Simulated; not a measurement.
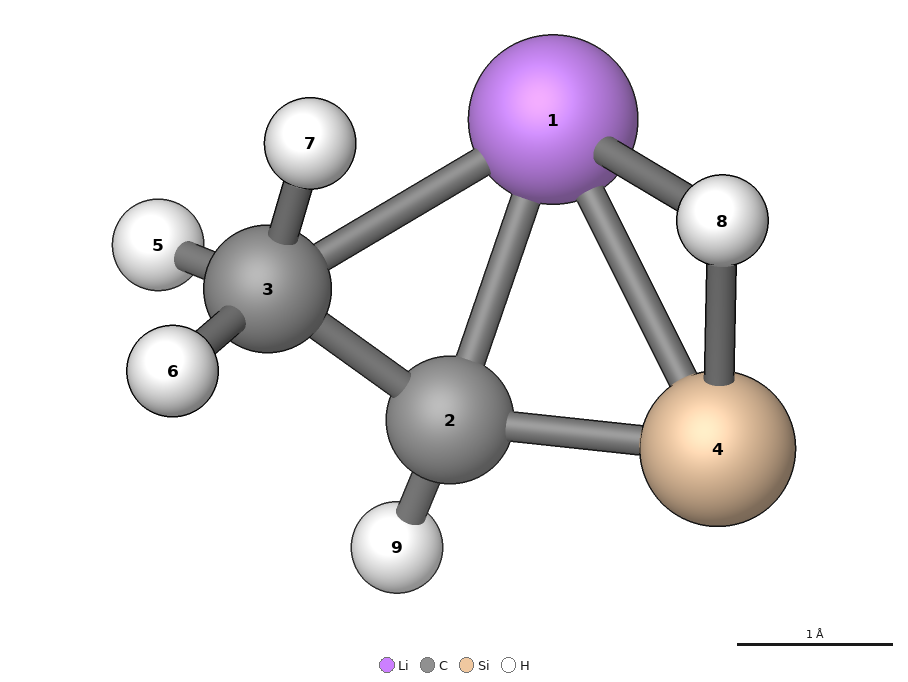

Atoms carry their numbers in the input. The computed structure is the end point of a PBE-D4/def2-SVP optimisation. No frequency run is at hand to confirm it as a minimum.

### What is the geometry at Si4?

Si4 has 3 neighbours (Li1 at 2.43, C2 at 1.81, H8 at 1.64 Å); the arrangement is trigonal pyramidal.

### What is the dihedral angle Si4–C2–C3–Li1?

52° in size, that is gauche.

Time and hardware: the calculation behind this (9 atoms in its input) took 31 s (wall time) on 2 threads of Arm Neoverse V1. The host was shared, so the time is rough. The program was a development build.
